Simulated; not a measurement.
# Electron scattering at the Σ11 (113) boundary in fcc Rh with Ti (substitutional), part 2 of 2

Wanted: what the Σ11 (113) boundary in fcc Rh with Ti (substitutional) costs an interconnect.

unnamed code; plane-wave DFT, PBE, PAW files; relaxation of a bicrystal slab with its lowest layers held; PAW set soft_1 (the session's first sound run).

So far. Step 2 (Relaxing the bicrystal): The largest force component on a free atom ends at 0.019 eV/Å, under the tolerance of 0.03, after 4 steps.

### 3. Transmission across the boundary

This step: plane-wave DFT, PBE, PAW files; ballistic transport by layer matching (Landauer), zero bias; boundary relaxed in a short slab, bulk layers laid on; PAW set soft_1.

System of this step: Σ11 (113) boundary in fcc Rh with Ti (substitutional). The cell holds 38 atoms: 37 Rh and 1 Ti. Cell: a = 2.689 Å, b = 4.658 Å, c = 50.769 Å, α = 90.0°, β = 90.0°, γ = 73.2°. It derives from Rh. Regions: lower grain, 15 atoms (15 Rh); boundary, 11 atoms (10 Rh and 1 Ti); upper grain, 12 atoms (12 Rh). Vacuum lies along c.

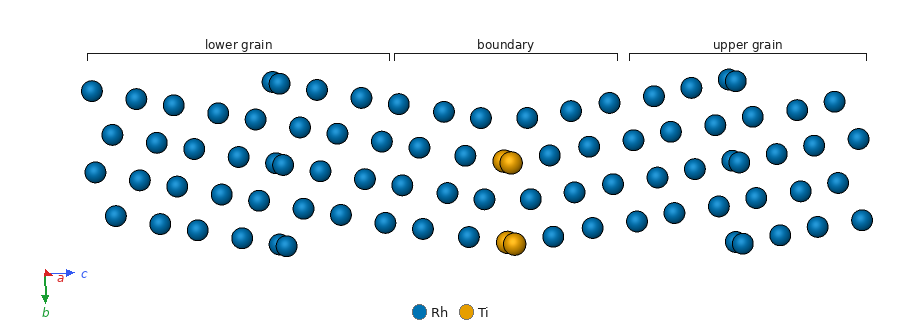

The cell of this step (rhodium blue, titanium orange). 1×2×1 cells are drawn. Some periodic images of atoms are drawn too.

input.yaml reads:

```yaml
crystal:
  lattice:
    - [2.6891977995, 0.0, 0.0]
    - [1.3445988998, 4.459530044, 0.0]
    - [0.0, 0.0, 50.7685316409]
  atoms:
    - { symbol: Rh, position: [5.4545454547, -10.9090909091, 0.0787889638] }
    - { symbol: Rh, position: [5.181818182, -10.3636363637, 0.1013753526] }
    - { symbol: Rh, position: [4.9090909092, -9.8181818182, 0.1239617414] }
    - { symbol: Rh, position: [4.6363636365, -9.2727272728, 0.1465481302] }
    - { symbol: Rh, position: [4.3636363638, -8.7272727273, 0.169134519] }
    - { symbol: Rh, position: [4.090909091, -8.1818181819, 0.1917209078] }
    - { symbol: Rh, position: [3.8181818183, -7.6363636364, 0.2143072966] }
    - { symbol: Rh, position: [3.5454545456, -7.090909091, 0.2368936854] }
    - { symbol: Rh, position: [3.2727272728, -6.5454545455, 0.2594800742] }
    - { symbol: Rh, position: [3.0000000001, -6.0, 0.282066463] }
    - { symbol: Rh, position: [2.7272727273, -5.4545454546, 0.3046528518] }
    - { symbol: Rh, position: [2.4545454546, -4.9090909091, 0.3272392406] }
    - { symbol: Rh, position: [2.1818181819, -4.3636363637, 0.3498256294] }
    - { symbol: Rh, position: [1.9090909091, -3.8181818182, 0.3724120182] }
    - { symbol: Rh, position: [1.6363636364, -3.2727272728, 0.394998407] }
    - { symbol: Rh, position: [0.3636363636, 0.2727272727, 0.4175847958] }
    - { symbol: Rh, position: [0.0918577187, 0.8162845626, 0.4403478619] }
    - { symbol: Rh, position: [0.8197097393, 0.3605805214, 0.4635525262] }
    - { symbol: Rh, position: [0.5454538558, 0.9090922885, 0.487160196] }
    - { symbol: Rh, position: [0.273979257, 0.452041486, 0.5082175659] }
    - { symbol: Ti, position: [0.0053481616, -0.0106963232, 0.5338250477] }
    - { symbol: Rh, position: [0.2734031338, 0.4531937324, 0.5593752192] }
    - { symbol: Rh, position: [0.5447979733, 0.9104040533, 0.5803376901] }
    - { symbol: Rh, position: [0.8199450124, 0.3601099752, 0.6038112793] }
    - { symbol: Rh, position: [0.0921189787, 0.8157620425, 0.6276595078] }
    - { symbol: Rh, position: [0.3640119327, 0.2719761346, 0.6501743706] }
    - { symbol: Rh, position: [1.6367392054, -3.2734784108, 0.6727607594] }
    - { symbol: Rh, position: [1.9094664782, -3.8189329563, 0.6953471482] }
    - { symbol: Rh, position: [2.1821937509, -4.3643875017, 0.717933537] }
    - { symbol: Rh, position: [2.4549210236, -4.9098420472, 0.7405199258] }
    - { symbol: Rh, position: [2.7276482964, -5.4552965927, 0.7631063146] }
    - { symbol: Rh, position: [3.0003755691, -6.0007511381, 0.7856927034] }
    - { symbol: Rh, position: [3.2731028419, -6.5462056836, 0.8082790922] }
    - { symbol: Rh, position: [3.5458301146, -7.091660229, 0.830865481] }
    - { symbol: Rh, position: [3.8185573873, -7.6371147745, 0.8534518698] }
    - { symbol: Rh, position: [4.0912846601, -8.1825693199, 0.8760382586] }
    - { symbol: Rh, position: [4.3640119328, -8.7280238654, 0.8986246474] }
    - { symbol: Rh, position: [4.6367392055, -9.2734784108, 0.9212110362] }
kpoints:
  mp_grid: { grid: [10, 10, 1] }
hamiltonian:
  xc: pbe
  pseudopotentials: { kind: paw, paw: { folder: soft_1 } }
scf:
  occupations: { method: fermi_dirac, width: 0.1 }
output:
  transmission:
    leads: [[8, 9], [30, 31]]
    kmesh: [24, 24]
    e_range: [-0.1, 0.1]
    de: 0.05
  write_potential: true
  write_density: true
  volumetric_format: npy
  elf: true
```

The run is started by

```bash
$ dft run input.yaml --threads 4 --pin off --max-ram 15360MiB --backend cpu --events-out ev --progress --plain --runs-dir out
```

Numbers of over 12 decimals in the logs are rounded to 6 here.

What it wrote:

```text
[...]
Crystal: 38 atoms, lattice volume = 608.845 Å³
Basis set: ecut = 420 eV, 11967 PW (Γ)
Bands: 385, of which v1, the nominal top of the filled ones, is band 321 counted from 1 (320 counted from 0)
Symmetry: 2 space group operations
[...]
k-points: 31 of 100 (time reversal used)
[...]
SCF iter   1: F=—  HF=-239427.471899 eV  |F-HF|=—  |Δ(HF+E_count)|=         —  Δρ=1.15e-1  dr2=7.74e2  ethr=3.10e-3  ⟨swp⟩=5.9  Hψ=38828  notcnv=0  defer=354
[...]
SCF iter  12: F=-239406.703320 eV  HF=-239406.703320 eV  |F-HF|=4.21e-8  |Δ(HF+E_count)|=   1.15e-8  Δρ=1.81e-6  dr2=5.11e-8  ethr=1.56e-11  ⟨swp⟩=11.0  Hψ=33652  notcnv=0
SCF 1 converged in 12 iterations: F = -239406.703320 eV  dr2 = 5.11e-8
[...]
transmission: 1021 of 10205 steps passed
transmission: 2041 of 10205 steps passed
[...]
transmission: 10205 of 10205 steps passed
WARN: The output density's exchange-correlation potential varies sharply where the density is thin. Do not read a vacuum level from v_tot or v_xc, or from such a field of the output density. On a cell that repeats whose density bears no net charge and no dipole along the vacuum's axis use v_es (v_loc + v_h of the components); under efield.dipole_correction with no amplitude use v_es + v_field, which holds any externa [...]
SCF converged after 12 iterations
Free energy (F): -239406.703320 eV
[...]
Internal energy: -239404.939386 eV  (E = F + TS)
E sigma→0 (E₀):  -239405.821353 eV
Entropy (-TS):   -1.763935 eV (-46.419 meV/atom)
Fermi energy:    18.430344 eV
[...]
--- Band table (eV; the first three rows and the last of 31) ---
  k-point 0: bands = [... 317 lower, 17.8245, 17.9208, 17.9631, 18.0399, 18.1018, 18.1720, 18.1832, 18.2569, ... 60 higher]
  k-point 1: bands = [... 317 lower, 17.8829, 17.9309, 17.9383, 18.0440, 18.0588, 18.0810, 18.1200, 18.1810, ... 60 higher]
  k-point 2: bands = [... 317 lower, 17.8717, 17.8839, 17.9507, 17.9894, 18.0482, 18.0518, 18.0704, 18.1246, ... 60 higher]
  k-point 30: bands = [... 317 lower, 18.9808, 18.9982, 19.0099, 19.0204, 19.0550, 19.0756, 19.0965, 19.1142, ... 60 higher]
--- Transmission ---
  basis      : 107 plane waves across, 65 finite elements along
  points     : 157, standing for a mesh of 24 x 24
  energies   : 5 from -0.100000 to 0.100000 eV about the Fermi level, 0.050000 eV apart; the leads are filled to 0.000000 eV, and channels, transmission and decay are at 0.000000 eV
  crystal 0  : Rh2, at the sites [8, 9], period 2.2934 Å, over 18.35 Å; its Hamiltonian steps by up to 17.6 meV
    offset         : up to 0.0000 Å between an atom of the period and one for which it stands
    channels       : 3.583333e0 a spin
    conductance    : none, the energies end too early or step too widely for 300 K: set another output.transmission.e_range or a lower de, or, where they end at an eighth of basis.ecutwfc, a higher one
[...]
channels       : 3.576389e0 a spin
[...]
junction   : crystal 0 to crystal 1, 12.60 to 38.17 Å
    transmission   : 1.305893e0 a spin
[...]
```

It took 17 min on 4 threads of Arm Neoverse V1, shared host; peak memory 9.4 GiB; 60 min of CPU time.

The column dr2 measures how far the density is from self-consistency, as an energy; F and HF (Harris–Foulkes) agree once it is small.

Numbers from this step:

| Quantity | Value |
| --- | --- |
| free energy | -239406.7033 eV |
| energy at zero smearing | -239405.8214 eV |
| Fermi energy | 18.43 eV |
| cell area | 11.99 Å² |
| transmission per spin nearest the Fermi level | 1.306 |
| open channels per spin nearest the Fermi level | 3.583 |
| open channels per spin, upper lead | 3.576 |
| step of the lead's potential | 17.6 meV |
| step of the upper lead's potential | 19.1 meV |

Per spin. The transmission, zone mean by energy, zero at the Fermi level:

```
energy (eV)  transmission, zone mean
    -0.1000                     1.32
    -0.0500                     1.31
     0.0000                     1.31
     0.0500                     1.31
     0.1000                     1.34
```

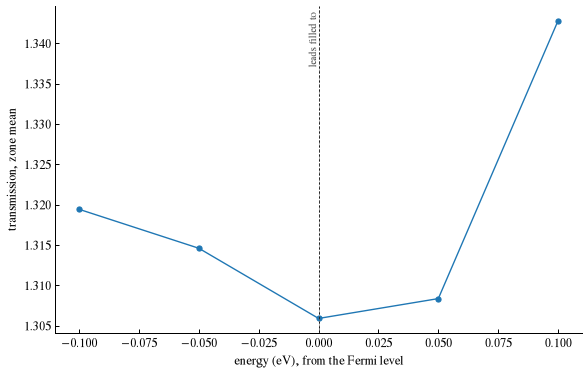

Transmission, zone mean, plotted against energy.

Per spin. The open channels, zone mean by energy, zero at the Fermi level:

```
energy (eV)  lead  upper lead
    -0.1000  3.51        3.51
    -0.0500  3.58        3.57
     0.0000  3.58        3.58
     0.0500  3.64        3.62
     0.1000  3.77        3.77
```

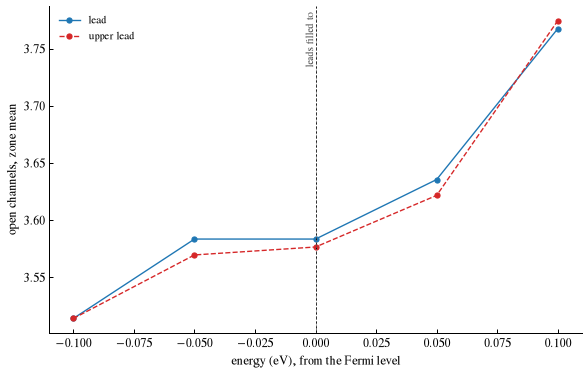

Open channels, zone mean, plotted against energy.

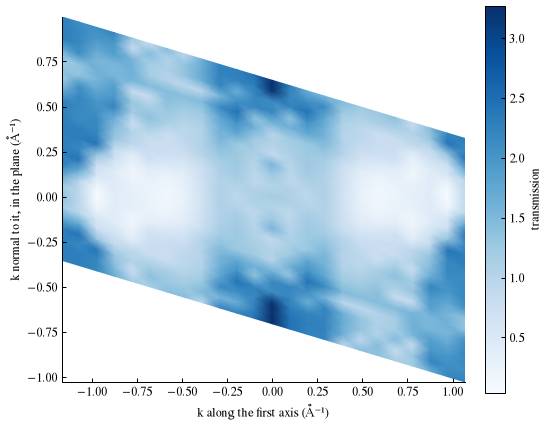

Transmission over k1 and k2. At 0.0000 eV from the Fermi level.

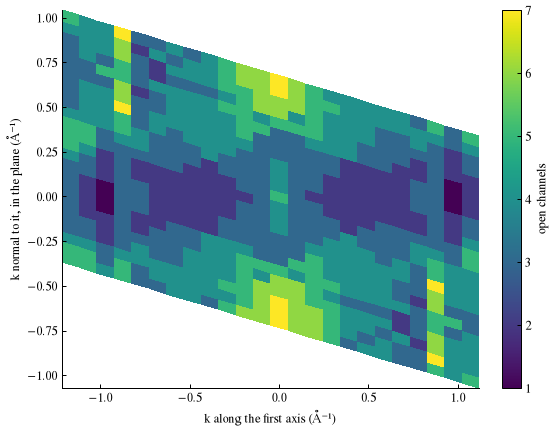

Open channels over k1 and k2. At 0.0000 eV from the Fermi level.

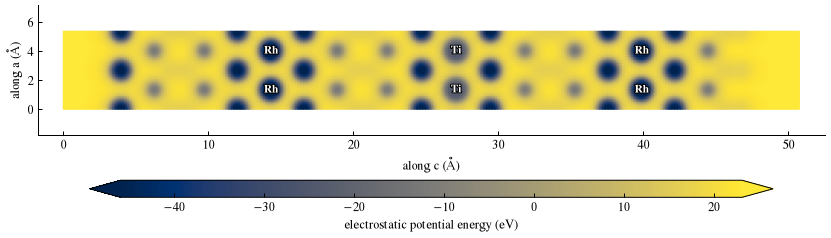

Electrostatic potential energy in the ca plane at fractional y = 0.000, with atoms of Rh and Ti within 0.2 Å of it. With pseudopotentials it is smooth inside the atoms' cores, unlike the true potential. The map starts off the cell's origin, so that atoms lie inside it.

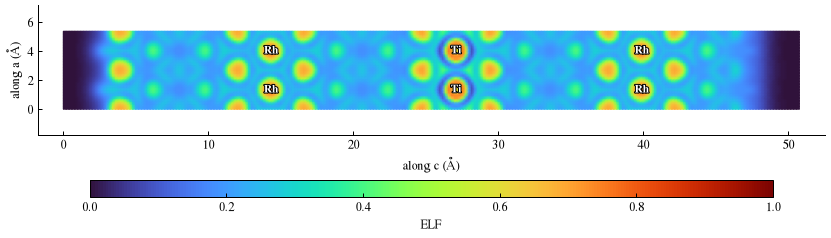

ELF in the ca plane at fractional y = 0.000, with atoms of Rh and Ti within 0.2 Å of it. It is the smooth field of the valence electrons, not physical close to the nuclei. The map starts off the cell's origin, so that atoms lie inside it.

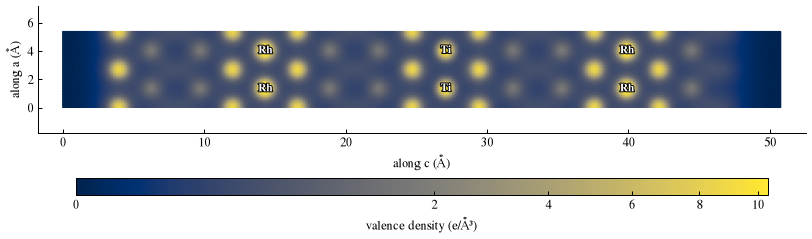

Valence density in the ca plane at fractional y = 0.000, with atoms of Rh and Ti within 0.2 Å of it. It is the smooth field of the valence electrons, not physical close to the nuclei. The map starts off the cell's origin, so that atoms lie inside it. The colour scale is stretched toward low values.

Over the solved energies the transmission per spin lies between 1.31 and 1.34, out of 3.62 channels of the lead on average (up to 3.77).

### 4. Specific resistance

This step: plane-wave DFT, PBE, PAW files; ballistic transport by layer matching (Landauer), zero bias; specific resistance of the boundary; PAW set soft_1.

Numbers from this step:

```
area resistance                      : 0.7459 fΩ m²
T over the leads' mean channel count : 0.3648
```

Averaged over the energies near the Fermi level, 36.5 % of the channels pass, which makes 0.746 fΩ m².

By hand, with T and the leads' channels N averaged over the energies near the Fermi level: RA = A (h/2e²)(1/T − ½[1/N₁ + 1/N₂]) = 11.99×10⁻²⁰ m² × 12 906 Ω × (1/1.318 − ½[1/3.617 + 1/3.611]) = 0.746 fΩ m².

### 5. Summary of results

| Item | Value |
| --- | --- |
| specific resistance of the boundary | 0.746 fΩ m² |
| share of channels that pass | 0.365 |

The boundary has a specific resistance of 0.75 fΩ m². The boundary reflects 64 % of the channels; 0.75 fΩ m² is 7.5×10⁻¹² Ω·cm². One Ti in 12.0 Å² of boundary is a high coverage. Each plane of this narrow cell holds one atom, so the solute fills a whole plane. One starting structure was relaxed; another shift or atom count at the boundary may lie lower.

[Logs are printed without paths, hosts, clocks, repeated set-up lines and the standing remarks that a program may print on its own settings, such as how far it seeks lower states.]

[Hosts, paths, dates, database ids (printed as entryN), source tags and the programs' standing remarks are cut or masked in the printed files.]
